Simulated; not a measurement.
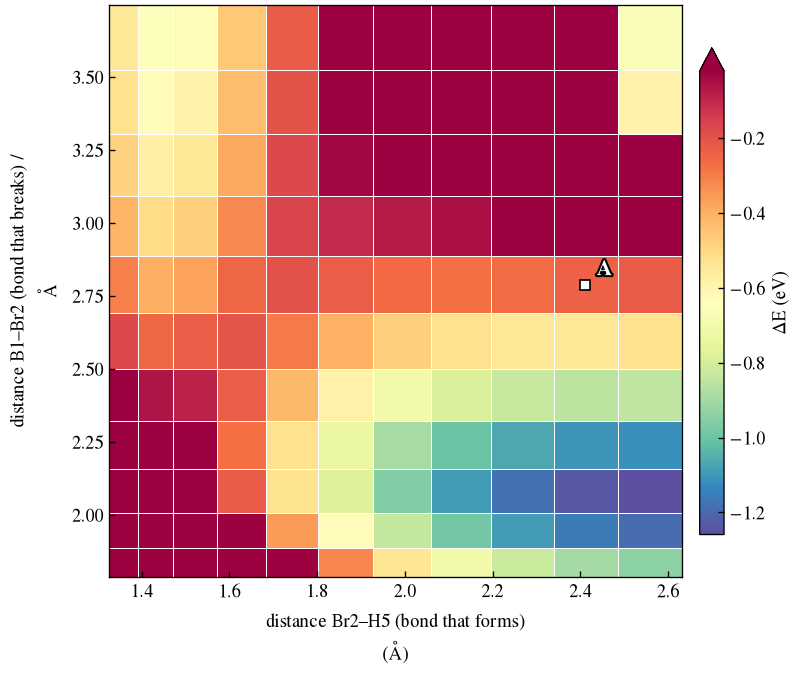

The reacting system BBrH₅N (fragments BBrH₅N where the first distance is long, BH₄N + BrH where the second is long). The first coordinate is: distance Br2–H5 (bond that forms); the second: distance B1–Br2 (bond that breaks). Relaxed at each point: all other coordinates. Grid: 11 × 11 points. Points are written as (first, second). Energies are in eV, from a guessed transition structure relaxed with its forming and breaking bonds held. Energies and slopes of some neighbouring points disagree (a jump in structure or state, or too coarse a mesh). The reference is spin-restricted, so regions where a bond is pulled apart into radicals lie too high. The calculation used RKS PBE-D4/def2-SVP.

The picture shows one coloured cell a grid point, one colour for all values above the top of the scale, the point A.

### Is A at rest? If not, where is it pushed?

A, at (2.411 Å, 2.787 Å), is not a stationary point. The computed force is 0.21 eV for each Å towards smaller values of the first coordinate and 1.5 eV for each Å towards smaller values of the second coordinate.

Run time: the run behind this (8 atoms in its input) took 22 min of wall time on one thread of Intel Xeon Platinum 8259CL (Skylake/Cascade Lake). The command was `dft run input.yaml --threads 1 --pin off --max-ram 2560MiB --backend cpu --events-out ev --progress --plain --runs-dir out`. The host was shared, so the time is rough. The program was a development build.
